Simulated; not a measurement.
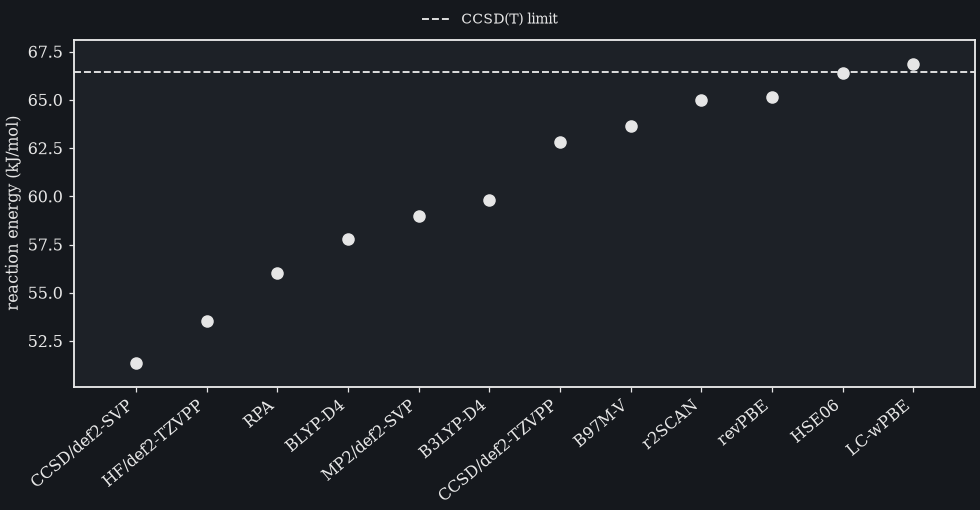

Electronic reaction energy of C₂H₈Si (CC[SiH3]) + CH₅BO (CBO) → C₃H₉BO (CBOCC) + SiH₄ ([SiH4]) (SMILES in brackets) at several levels (functionals in def2-TZVPP unless a basis is named), isolated molecules at PBE0-D4 triple-zeta geometries, minima by their frequencies, no zero-point or thermal terms. The line is frozen-core CCSD(T) at the basis limit (MP2 extrapolated from triple and quadruple zeta, plus CCSD(T) less MP2 in a smaller set). RPA holds a correlation term that converges slowly with the basis, so part of the distance to the limit is basis error. No dispersion term is added to r2SCAN, revPBE, HSE06 and LC-wPBE. The distance of CCSD/def2-SVP, MP2/def2-SVP and CCSD/def2-TZVPP to the limit includes basis error.

What range do the values span, the line included?

Answer. From 51.4 kJ/mol (CCSD/def2-SVP) to 66.9 kJ/mol (LC-wPBE).

Give the values.

Answer.
```csv
level,kJ/mol,less CCSD(T) limit
CCSD/def2-SVP,51.4,−15.1
HF/def2-TZVPP,53.5,−12.9
RPA,56.0,−10.4
BLYP-D4,57.8,−8.6
MP2/def2-SVP,59.0,−7.5
B3LYP-D4,59.8,−6.6
CCSD/def2-TZVPP,62.8,−3.6
B97M-V,63.6,−2.8
r2SCAN,65.0,−1.4
revPBE,65.2,−1.3
HSE06,66.4,−0.1
LC-wPBE,66.9,0.4
CCSD(T) limit,66.4,0.0
```

Note: one conformer of each flexible molecule.
